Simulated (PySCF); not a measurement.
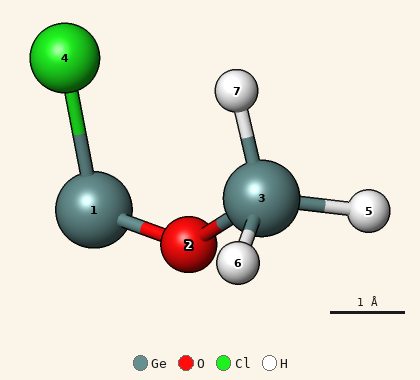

**Figure 1.** The structure (ball-and-stick view, seen at a tilt; atoms are numbered from 1 in the order of the input). Sticks mark near contacts. Bond lengths as drawn: Cl–Ge 2.23 Å, Ge–H 1.53 to 1.54 Å and Ge–O 1.76 to 1.80 Å.

Run report: Ge2H3ClO, excited-state calculation

The run: excited-state calculation of Ge2H3ClO. Method and program: TDDFT CAM-B3LYP/def2-SVPD, vertical, gas phase, core orbitals frozen in the response (PySCF 2.14.0).

The geometry comes from this level: PBE0-D3(BJ)/def2-SVP.

## Input
```
{"job": {"kind": "uv", "xc": "CAM-B3LYP", "basis": "def2-SVPD", "nstates": 6, "ntriplets": 2, "ip": true}, "charge": 0, "multiplicity": 1}
Ge     0.050025    -1.149749     2.115512
O      0.118744    -1.079129     0.358019
Ge     0.034014     0.088470    -1.004537
Cl    -0.218864     1.004324     2.611962
H     -1.087918    -0.417804    -1.925078
H      1.398698     0.024511    -1.708912
H     -0.264025     1.495370    -0.469522
```

The first line tells a small driver script what to run in PySCF; the rest is the geometry in Å.

Launch command:
```bash
OMP_NUM_THREADS=1 python <driver script> task.json out
```

## Output
```
coarse grid: 33744 points
cycle   1  E = -4690.6650600650  dE = -1.120e+00  |g| = 9.725e-01  |ddm| = 3.061e+00
cycle   2  E = -4690.3173870980  dE =  3.477e-01  |g| = 1.663e+00  |ddm| = 2.440e+00
cycle   3  E = -4690.8253371427  dE = -5.080e-01  |g| = 2.323e-01  |ddm| = 1.534e+00
cycle   4  E = -4690.8357909443  dE = -1.045e-02  |g| = 4.643e-02  |ddm| = 2.861e-01
cycle   5  E = -4690.8361597875  dE = -3.688e-04  |g| = 8.248e-03  |ddm| = 6.928e-02
cycle   6  E = -4690.8361784053  dE = -1.862e-05  |g| = 3.467e-03  |ddm| = 1.569e-02
cycle   7  E = -4690.8361805130  dE = -2.108e-06  |g| = 7.980e-04  |ddm| = 5.013e-03
final grid: 65152 points
cycle   8  E = -4690.8361457361  dE = -2.319e-07  |g| = 6.495e-04  |ddm| = 2.681e-03
cycle   9  E = -4690.8361456771  dE =  5.899e-08  |g| = 9.311e-04  |ddm| = 1.365e-03
cycle  10  E = -4690.8361458326  dE = -1.555e-07  |g| = 1.332e-04  |ddm| = 8.362e-04
cycle  11  E = -4690.8361458363  dE = -3.723e-09  |g| = 4.375e-05  |ddm| = 1.386e-04
cycle  12  E = -4690.8361458372  dE = -8.677e-10  |g| = 1.387e-05  |ddm| = 1.461e-04
```

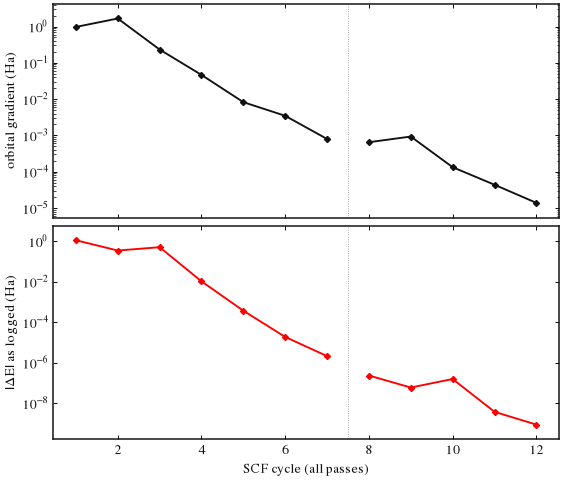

**Figure 2.** Convergence of the self-consistent field: orbital gradient and size of the energy change against the SCF cycle. The dotted line marks the change from a coarse to the final integration grid. The first 7 cycles use a coarse grid, the final grid takes over at cycle 8, and the field converges after 12 cycles in all.

```
converged SCF energy = -4690.8361458372

Static polarisability (au): isotropic 79.153, principal 64.161 82.092 91.206

Singlet excitations
state   eV       nm        f      main configurations
  1   4.5897    270.1   0.03874   H->L 0.99
  2   5.2584    235.8   0.00011   H-1->L 0.93
  3   5.7901    214.1   0.02627   H-2->L 0.83
  4   6.0322    205.5   0.00757   H-3->L 0.87, H-5->L 0.10
  5   6.5825    188.4   0.03427   H-4->L 0.78
  6   6.9409    178.6   0.20870   H->L+1 0.79

Triplet excitations (Tamm-Dancoff, eV): 3.2502 5.0819
Vertical ionisation energy (delta-SCF) = 10.1684 eV
Vertical electron affinity (delta-SCF) = 0.5132 eV
```

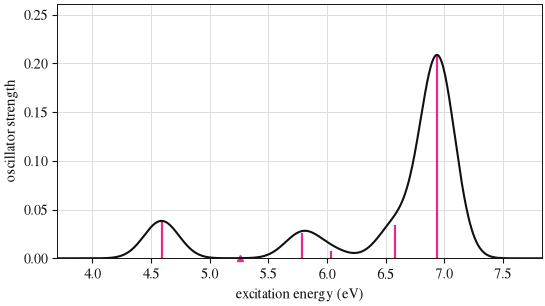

**Figure 3.** Computed excitations as sticks (degenerate states added up, dark ones marked on the axis), with a Gaussian envelope of 0.35 eV full width at half maximum, scaled to the tallest. Of the 6 states the lowest lies at 4.59 eV (f = 0.039); the strongest line is at 6.94 eV, or 179 nm (f = 0.209).

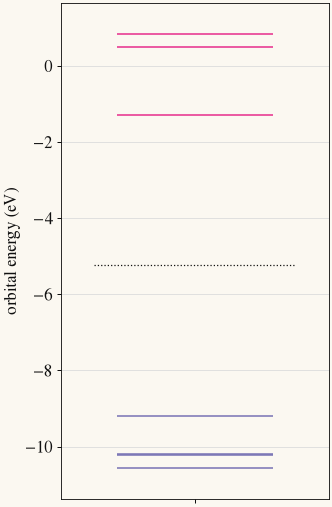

**Figure 4.** Orbital energies near the frontier; the dotted line parts filled from empty levels, and levels within 0.02 eV of each other stand side by side. Highest filled −9.20 eV, lowest empty −1.28 eV, 7.92 eV apart.

## Summary

- outcome: converged
- total energy: −4690.836146 hartree
- HOMO: −9.20 eV
- LUMO: −1.28 eV
- dipole moment: 1.60 D
- mean polarisability: 79.15 a.u.
- vertical ionisation energy: 10.17 eV
- vertical electron affinity: 0.51 eV
- lowest singlet excitation: 4.59 eV
- hardware: 1 CPU thread, shared host
- wall time: 3.2 min
- peak memory: 0.77 GiB

## Remarks

Spin–orbit coupling is left out, which matters for the heavy atoms.

Hardware used: one thread of Arm Neoverse N1. The machine was shared with other jobs.
